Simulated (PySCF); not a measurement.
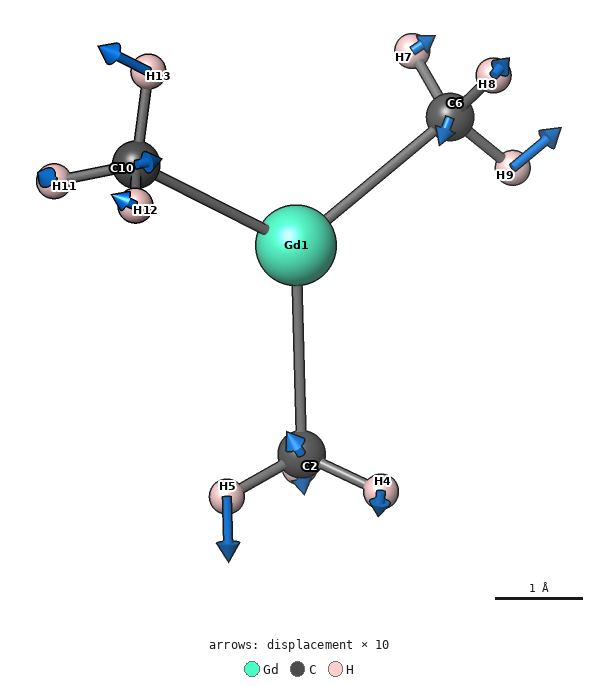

This is a relaxation of C3H9Gd. The starting structure is drawn; blue arrows show the displacements, magnified 10 times. The two geometries are superimposed by the best rigid fit.

A ball-and-stick model, seen at a tilt.

Computed with RKS TPSS, Gd lcecp-1-SVP with ECP53, C def2-SVP, H def2-SVP; non-relativistic Hamiltonian with scalar-relativistic core potentials; density fitting (PySCF 2.14.0).

Input file:
```
mol = gto.M(atom='''
Gd     0.00000    -0.00000     0.00000
C      2.46286    -0.00000     0.00000
H      2.82619     0.51384    -0.89000
H      2.82619     0.51384     0.89000
H      2.82619    -1.02769     0.00000
C     -1.23143     2.13290     0.00000
H     -1.85809     2.19064    -0.89000
H     -1.85809     2.19064     0.89000
H     -0.52309     2.96140     0.00000
C     -1.23143    -2.13290     0.00000
H     -0.96810    -2.70447    -0.89000
H     -0.96810    -2.70447     0.89000
H     -2.30310    -1.93371     0.00000''',
    basis={'Gd': 'lcecp-1-SVP', 'C': 'def2-SVP', 'H': 'def2-SVP'},
    ecp={'Gd': 'lcecp-1-SVP'},
    charge=0, spin=0)
mf = dft.RKS(mol, xc='TPSS')
mf.grids.atom_grid = (50, 194)  # f atoms: at least (60, 302), unpruned
mf = mf.density_fit()  # Gd AutoAux, C def2-universal-JKFIT, H def2-universal-JKFIT
mf.conv_tol = 1e-08; mf.max_cycle = 55
mf.kernel(dm0)
# quasi-Newton relaxation in Cartesian coordinates to a largest gradient under 0.00045 Eh/bohr, steps kept in the point group
```

Launched with:
```bash
OMP_NUM_THREADS=2 python run.py
```

**Which element moves most?**

Hydrogen: up to 0.079 Å, against 0.037 Å for carbon.

**Describe the change and its energy.**

The largest moves after the best rigid fit, 0.079 Å, are those of H5, H9 and H13. Largest moves by element: H 0.079 Å, C 0.037 Å. Gd stays in place. Some distances before and after: Gd1–C10 2.463 → 2.432 Å, C10–H11 1.090 → 1.116 Å, C10–H13 1.090 → 1.113 Å. Bond angles that change, for instance: Gd1–C10–H13 109.5° → 115.6°, H11–C10–H12 109.5° → 104.4°, H11–C10–H13 109.5° → 105.7°. After 10 geometry steps the energy has fallen by 0.169 eV. The largest force component goes from 1.5 to 0.0064 eV/Å.

Timing: the PySCF run behind this (13 atoms in its input) took 2.2 min of wall time on 2 threads of Arm Neoverse N1. The host was shared with other jobs.
